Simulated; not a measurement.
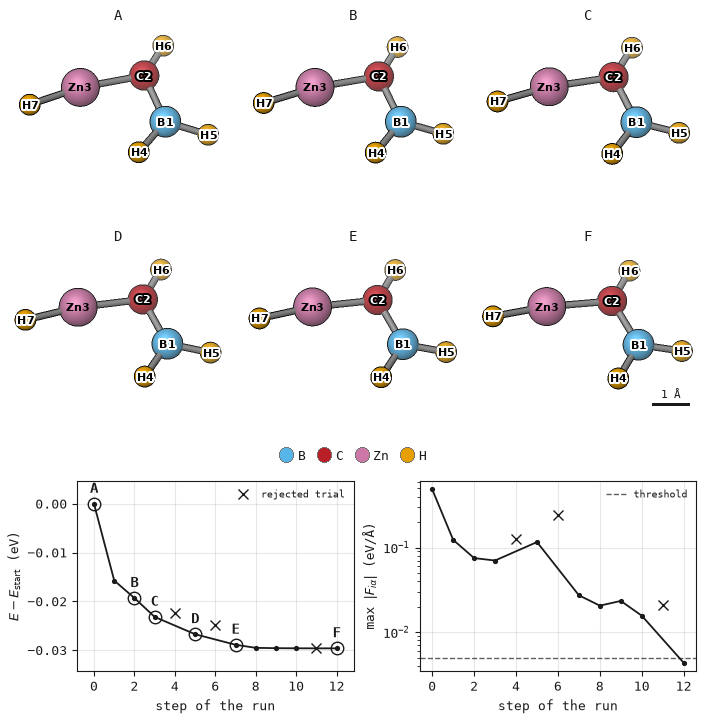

Frames of a relaxation of CH$_{4}$BZn (charge −1), marked on the history of the run. The picture is a ball-and-stick view, seen at a tilt.

These are results of RKS PBE0-D4/def2-TZVPD, not measurements. Settings: force threshold 0.005 eV/Å; at most 200 steps.

Q: What happens along the run?

A: H7 moves most after the best rigid fit: 0.33 Å. By element the largest moves are H 0.33 Å, C 0.16 Å, Zn 0.11 Å, B 0.10 Å. Among the contacts that change: B1–H4 1.255 → 1.230 Å, B1–H5 1.244 → 1.227 Å, C2–H6 1.102 → 1.090 Å, B1–C2 1.478 → 1.468 Å. Among the angles between lasting bonds that change: B1–C2–Zn3 97.2° → 109.9°, Zn3–C2–H6 135.6° → 127.5°, B1–C2–H6 127.2° → 122.6°. After 9 accepted moves (12 points after the start) the energy has fallen by 0.030 eV. Largest force component: 0.49 eV/Å at the start, 0.0044 eV/Å at the end. The line search rejected the trial steps at points 4, 6, 11 of the run, counted from 0. From step 0 to 2: H7 moves most (0.06 Å), energy −0.019 eV. From step 2 to 3: H4 moves most (0.06 Å), energy −0.004 eV. From step 3 to 5: H7 moves most (0.09 Å), energy −0.004 eV. From step 5 to 7: H7 moves most (0.05 Å), energy −0.002 eV. From step 7 to 12: H7 moves most (0.07 Å), energy −0.001 eV.

```json
{"step": "0", "E − E(0), eV": "0.0000", "largest force component, eV/Å": "0.4859", "note": ""}
{"step": "1", "E − E(0), eV": "-0.0157", "largest force component, eV/Å": "0.1232", "note": ""}
{"step": "2", "E − E(0), eV": "-0.0193", "largest force component, eV/Å": "0.0750", "note": ""}
{"step": "3", "E − E(0), eV": "-0.0232", "largest force component, eV/Å": "0.0703", "note": ""}
{"step": "4", "E − E(0), eV": "-0.0224", "largest force component, eV/Å": "0.1272", "note": "rejected"}
{"step": "5", "E − E(0), eV": "-0.0267", "largest force component, eV/Å": "0.1161", "note": ""}
{"step": "6", "E − E(0), eV": "-0.0248", "largest force component, eV/Å": "0.2391", "note": "rejected"}
{"step": "7", "E − E(0), eV": "-0.0289", "largest force component, eV/Å": "0.0273", "note": ""}
{"step": "8", "E − E(0), eV": "-0.0295", "largest force component, eV/Å": "0.0206", "note": ""}
{"step": "9", "E − E(0), eV": "-0.0296", "largest force component, eV/Å": "0.0234", "note": ""}
{"step": "10", "E − E(0), eV": "-0.0296", "largest force component, eV/Å": "0.0157", "note": ""}
{"step": "11", "E − E(0), eV": "-0.0296", "largest force component, eV/Å": "0.0210", "note": "rejected"}
{"step": "12", "E − E(0), eV": "-0.0296", "largest force component, eV/Å": "0.0044", "note": ""}
```

The PBE0-D4/def2-TZVPD run behind this (7 atoms in its input) took 68 s of wall time on 2 threads of Intel Xeon Platinum 8259CL. Launch command: `dft run in.yaml --threads 2 --pin off --events-out ev --progress --plain --max-ram 4352MiB`. The host was shared, so the time is rough. The program was a development build.
